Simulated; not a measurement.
# 1T-CaBr₂ 3 layers: electron bands in an electric field

1T-CaBr₂ 3 layers, a = 4.213 Å in the plane. A PBE calculation by the program (a plane-wave cutoff of 420 eV and 12 × 12 × 1 k-points). The field stands at right angles to the layer. Each panel has its zero at its own valence-band top.

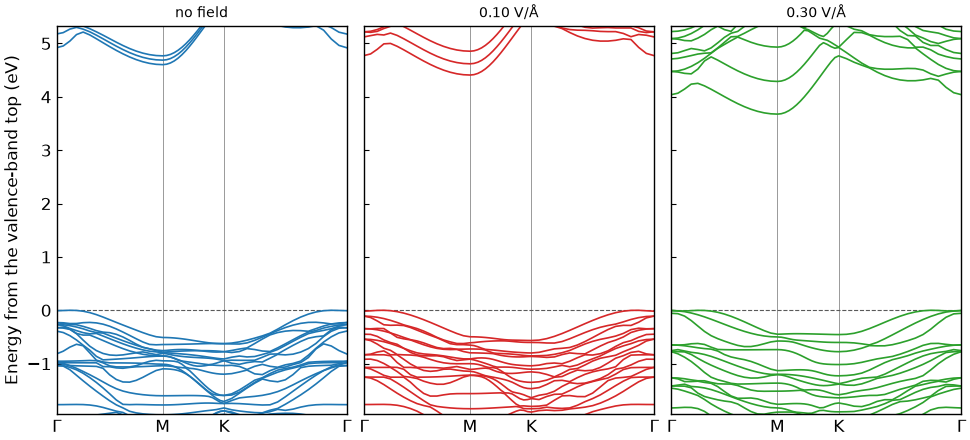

```
   field  gap on the path (eV)  smallest vertical gap (eV)                                     valence top  conduction bottom
no field                  4.60                        4.93  between Γ and K (about 13 % of the way from Γ)                  M
0.10 V/Å                  4.41                        4.79  between Γ and M (about 19 % of the way from Γ)                  M
0.30 V/Å                  3.68                        4.03  between Γ and K (about 25 % of the way from Γ)                  M
```

The gap on this path is largest with no field, 4.60 eV, and smallest with 0.30 V/Å, 3.68 eV. PBE as a rule gives too small a gap, so the measured one is probably larger. Spin–orbit coupling isn't included.

What the underlying runs cost (PBE-D3(BJ), CaBr2, 9 atoms, k-mesh 12×12×1, cutoff 420 eV), all on 4 threads of Intel Xeon Platinum 8488C (Sapphire Rapids), shared host:

| run | runs | wall time |
| --- | --- | --- |
| SCF, bands and DOS | 1 | 20 s |
| SCF and bands | 2 | 19 to 20 s each |
